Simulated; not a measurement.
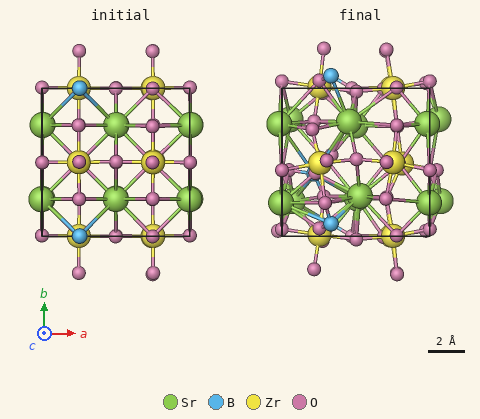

The structure of a defect cell of composition Sr8B2Zr6O24 before (left) and after (right) a relaxation, at one scale.

The picture is a ball-and-stick view of the cell of the calculation (origin shifted), seen along the c axis.

The atoms of the start lie slightly off their symmetric places, so part of the fall in energy undoes that.

Computed with an electronic-structure code, DFT, PBEsol, PAW, plane waves. Set-up: plane-wave cutoff 420 eV; k-point mesh 1 × 1 × 1; mesh shifted by (0.25, 0.25, 0.25); collinear spin; atoms relaxed in a fixed cell; force threshold 0.03 eV/Å; at most 80 steps.

Q: Describe what moved and what it gained.

A: Over 27 geometry steps the energy falls by 12.533 eV per cell of the calculation. Largest force component: 2.8 eV/Å at the start, 0.018 eV/Å at the end. The atom that moves furthest is an O atom (1.42 Å along [−3 1 0]). By element the largest moves are O 1.42 Å, B 1.10 Å, Sr 0.69 Å, Zr 0.50 Å. The lattice vectors keep their values. Among the contacts that change: O–Zr 2.089 → 3.961 Å, B–O 2.077 → 3.176 Å, B–O 2.042 → 2.928 Å, B–O 2.081 → 2.935 Å. New bonds form, among them: B–O (2.03 → 1.39 Å), B–O (2.03 → 1.47 Å), B–O (2.04 → 1.48 Å), B–O (2.06 → 1.39 Å). Bonds break, among them: O–Zr (2.09 → 3.96 Å). Among the angles between lasting bonds that change: Sr–O–Sr 178.8° → 147.0°, Zr–O–Zr 177.4° → 146.4°, O–Zr–O 178.6° → 148.3°.

Limits of the set-up: the periodic images lie only 8.3 Å apart, so the values are limited by the cell's size.

Run time: the run behind this (40 atoms in its input, 3 SCF iterations) needed 29 s (wall time) on one NVIDIA GB200 GPU, with 8 threads of Arm Neoverse V2. Command: `dft run in.yaml --threads 8 --pin off --max-ram 118750MiB --runs-dir r --events-out ev --progress --plain --backend cuda --devices 0, --max-vram 170GiB`. The host was shared, and the program was a development build.
